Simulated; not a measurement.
## What a change does: single-point calculation on C4H6OSi

System: C4H6OSi, SMILES C=C1C=C([SiH3])O1.
Method of run 1: RKS PBE-D4/def2-TZVPP.

The geometry comes from this level: PBE0-D4/def2-TZVP. Text and figures count atoms from 1; the logs count them from 0 in places.

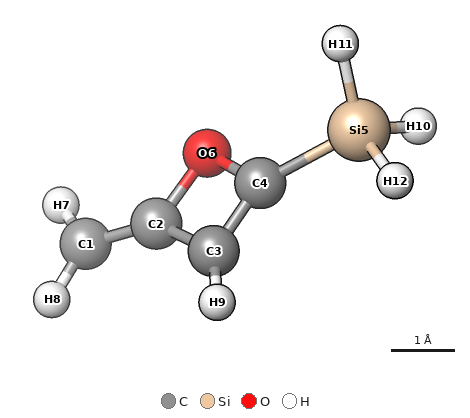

Figure 1. The input geometry (ball-and-stick view, seen at a tilt; atoms are numbered from 1 in the order of the input). Bond lengths as drawn: C–C 1.32 to 1.46 Å, C–H 1.08 Å, C–O 1.41 to 1.42 Å, C–Si 1.86 Å and H–Si 1.48 Å.

### The input, run 1
```yaml
crystal:
  periodic: [false, false, false]
  atoms:
    - {symbol: C, position_ang: [-1.972235, -0.888778, 1.596738]}
    - {symbol: C, position_ang: [-0.954838, -0.491561, 0.857267]}
    - {symbol: C, position_ang: [0.495695, -0.596398, 0.735342]}
    - {symbol: C, position_ang: [0.384492, 0.198093, -0.347915]}
    - {symbol: Si, position_ang: [1.447995, 0.994231, -1.651641]}
    - {symbol: O, position_ang: [-1.022208, 0.338526, -0.282987]}
    - {symbol: H, position_ang: [-2.981710, -0.581713, 1.356450]}
    - {symbol: H, position_ang: [-1.802440, -1.527430, 2.452489]}
    - {symbol: H, position_ang: [1.290637, -1.086445, 1.269609]}
    - {symbol: H, position_ang: [1.048694, 0.508134, -2.996047]}
    - {symbol: H, position_ang: [1.293361, 2.469442, -1.598242]}
    - {symbol: H, position_ang: [2.849556, 0.608899, -1.357164]}
basis:
  gaussian: {orbitals: def2-TZVPP}
hamiltonian: {xc: pbe, dispersion: d4}
output: {forces: true, orbitals: {seedname: orbitals}}
```

Command:
```bash
dft run in.yaml --threads 4 --pin off --events-out ev --progress --plain --max-ram 10444MiB
```

Hardware: 4 threads of Arm Neoverse V1, 23 GiB of memory available, shared host.

### Output (run 1)
```
Functional definition: PBE
  parameter kappa = 0.804
  parameter beta = 0.06672455060314922
  exchange = pbe_x(kappa = kappa, mu = beta*pi^2/3)
  correlation = pbe_c(beta = beta)
1513 factors; their error is unknown
mean field evaluation 1: about -14147.3986 eV, gradient 6.8e1 eV
mean field evaluation 2: about -14129.6103 eV, gradient 1.0e2 eV
mean field evaluation 4: about -14157.9147 eV, gradient 1.8e1 eV
mean field evaluation 8: about -14158.6438 eV, gradient 3.4e-1 eV
mean field evaluation 16: about -14158.5965 eV, gradient 4.4e-4 eV
mean field -14158.59649431 eV, -520.3188241244 hartree, gradient 2.6e-5 eV, S^2 0.000000; 0 other end points of the search recorded, 0 dependent functions left out
the calculation of the forces begins
reference -14158.59654210 eV, -520.3188258809 hartree; 26, 26 occupied and 255, 255 virtual orbitals, 1513 factors
Total energy: -14158.86190022 eV, -520.3285776119 hartree
Atom 0 at    -1.972235    -0.888778     1.596738 Å, force    -0.347096    -0.120918     0.231564 eV/Å
Atom 1 at    -0.954838    -0.491561     0.857267 Å, force     0.376057    -0.147146     0.137997 eV/Å
Atom 2 at     0.495695    -0.596398     0.735342 Å, force     0.150679    -0.383216     0.504518 eV/Å
Atom 3 at     0.384492     0.198093    -0.347915 Å, force     0.491803     0.328427    -0.544709 eV/Å
Atom 4 at     1.447995     0.994231    -1.651641 Å, force    -0.032970    -0.024824     0.039992 eV/Å
Atom 5 at    -1.022208     0.338526    -0.282987 Å, force    -0.706113     0.448788    -0.496767 eV/Å
Atom 6 at    -2.981710    -0.581713     1.356450 Å, force    -0.223239     0.054694    -0.034688 eV/Å
Atom 7 at    -1.802440    -1.527430     2.452489 Å, force     0.019170    -0.132904     0.180809 eV/Å
Atom 8 at     1.290637    -1.086445     1.269609 Å, force     0.171303    -0.109004     0.119293 eV/Å
Atom 9 at     1.048694     0.508134    -2.996047 Å, force    -0.036120    -0.040305    -0.154939 eV/Å
Atom 10 at     1.293361     2.469442    -1.598242 Å, force    -0.010037     0.163464    -0.009012 eV/Å
Atom 11 at     2.849556     0.608899    -1.357164 Å, force     0.146562    -0.037054     0.025941 eV/Å
Dipole moment:     0.151115    -0.120505     0.139427 e Å
```

For run 2 the input was changed thus:
```diff
-hamiltonian: {xc: pbe, dispersion: d4}
+hamiltonian: {xc: r2scan, dispersion: d4}
```

How does run 2 compare with run 1?

The total energies belong to different models, so their difference says nothing on which is more stable or more accurate. The largest force goes from 0.973 to 0.632 eV/Å. The HOMO goes from −5.75 to −5.97 eV. The LUMO goes from −2.28 to −2.15 eV. The dipole moment goes from 1.14 to 1.21 D. On the same kind of shared host run 2 took about 2.1 times as long.

### Output (run 2)
```
Functional definition: r2SCAN
  parameter k0 = 0.174
  parameter k1 = 0.065
  parameter a1 = 4.9479
  exchange = r2scan_x(k0 = k0, k1 = k1, a1 = a1)
  correlation = r2scan_c
1513 factors; their error is unknown
mean field evaluation 1: about -14157.2091 eV, gradient 6.2e1 eV
mean field evaluation 2: about -14149.5207 eV, gradient 7.9e1 eV
mean field evaluation 4: about -14165.7805 eV, gradient 1.2e1 eV
mean field evaluation 8: about -14166.1008 eV, gradient 2.9e-1 eV
mean field evaluation 16: about -14166.0582 eV, gradient 4.1e-3 eV
mean field -14166.05817311 eV, -520.5930357629 hartree, gradient 6.4e-5 eV, S^2 0.000000; 0 other end points of the search recorded, 0 dependent functions left out
the calculation of the forces begins
reference -14166.05818741 eV, -520.5930362882 hartree; 26, 26 occupied and 255, 255 virtual orbitals, 1513 factors
Total energy: -14166.12551848 eV, -520.5955106593 hartree
Atom 0 at    -1.972235    -0.888778     1.596738 Å, force    -0.219714    -0.056739     0.118902 eV/Å
Atom 1 at    -0.954838    -0.491561     0.857267 Å, force     0.257312    -0.161907     0.180600 eV/Å
Atom 2 at     0.495695    -0.596398     0.735342 Å, force     0.067974    -0.229446     0.306237 eV/Å
Atom 3 at     0.384492     0.198093    -0.347915 Å, force     0.391284     0.159295    -0.291157 eV/Å
Atom 4 at     1.447995     0.994231    -1.651641 Å, force    -0.019570    -0.008460     0.014882 eV/Å
Atom 5 at    -1.022208     0.338526    -0.282987 Å, force    -0.475250     0.281021    -0.306686 eV/Å
Atom 6 at    -2.981710    -0.581713     1.356450 Å, force     0.014593    -0.004457     0.003601 eV/Å
Atom 7 at    -1.802440    -1.527430     2.452489 Å, force     0.001120     0.013439    -0.019156 eV/Å
Atom 8 at     1.290637    -1.086445     1.269609 Å, force    -0.004466     0.001968    -0.002494 eV/Å
Atom 9 at     1.048694     0.508134    -2.996047 Å, force     0.010373     0.018993     0.015754 eV/Å
Atom 10 at     1.293361     2.469442    -1.598242 Å, force     0.005894    -0.022452    -0.012996 eV/Å
Atom 11 at     2.849556     0.608899    -1.357164 Å, force    -0.029550     0.008746    -0.007487 eV/Å
Dipole moment:     0.168131    -0.124650     0.142020 e Å
```

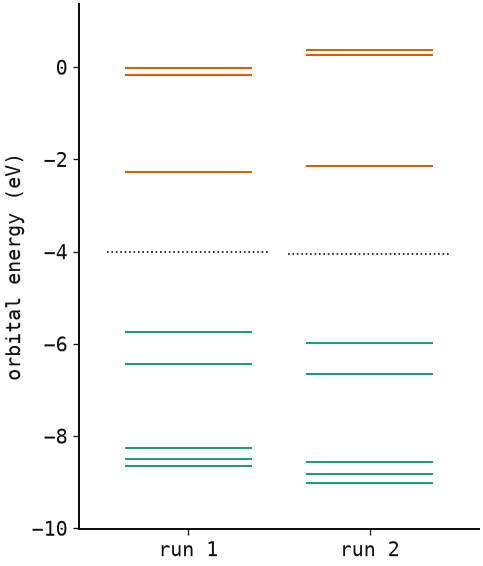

Figure 2. The five highest filled and three lowest empty orbital energies of the two runs; the dotted lines part filled from empty levels. The HOMO–LUMO gap is 3.48 eV in run 1 and 3.82 eV in run 2.

### The two runs side by side

| quantity | run 1 | run 2 |
| --- | --- | --- |
| outcome | converged | converged |
| total energy (hartree) | −520.328578 | −520.595511 |
| HOMO (eV) | −5.75 | −5.97 |
| LUMO (eV) | −2.28 | −2.15 |
| dipole moment (D) | 1.14 | 1.21 |
| largest force (eV/Å) | 0.973 | 0.632 |
| basis functions | 281 | 281 |
| wall time (shared host) | 3.4 s | 7 s |
